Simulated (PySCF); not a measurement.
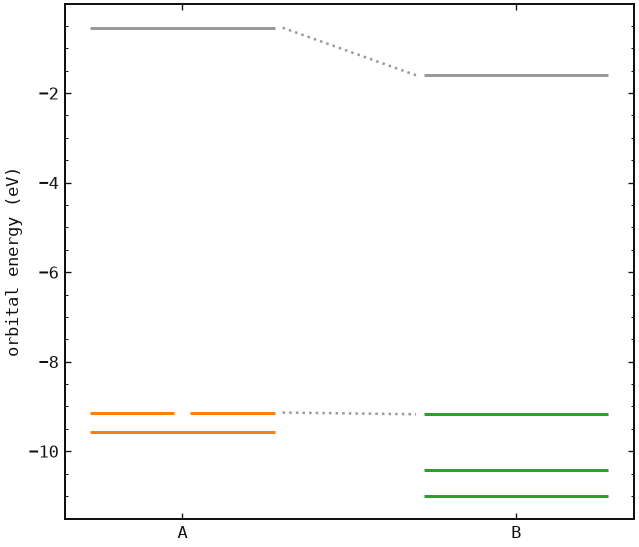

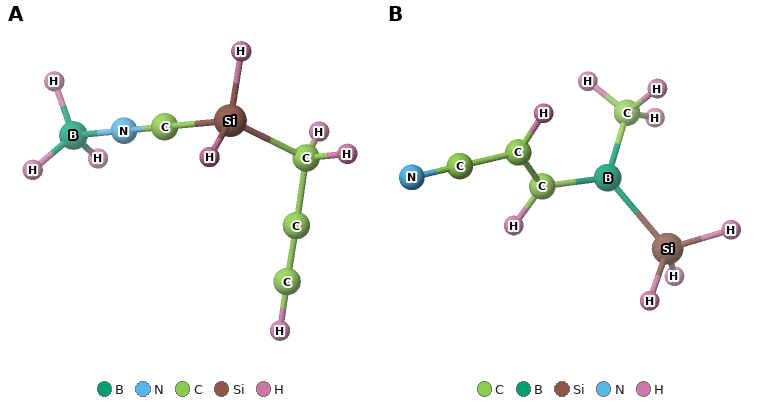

Related molecules: A is C₄H₈BNSi, SMILES [BH3-][N+]#C[SiH2]CC#C; B is C₄H₈BNSi, SMILES CB([SiH3])/C=C/C#N. Frontier orbital energies, CAM-B3LYP/def2-SVPD, PySCF, at a GFN2-xTB geometry (no frequency check); drawn are at most three filled levels and, in grey, the LUMO with any level within 0.03 eV of it; dotted lines join the HOMOs and the LUMOs.

### What does the change do to the frontier levels?

From A to B the HOMO hardly moves and the LUMO falls by 1.06 eV, so the separation goes from 8.60 to 7.57 eV.

Caveats, for all or some of the runs: one conformer of a flexible molecule; the tight-binding geometry is rougher than a DFT one and adds to the error.

Two timed runs behind this (TDDFT CAM-B3LYP/def2-SVPD; inputs of 15 atoms) needed 34 s of wall time each, on one thread of Arm Neoverse V2. The hosts were shared with other jobs.
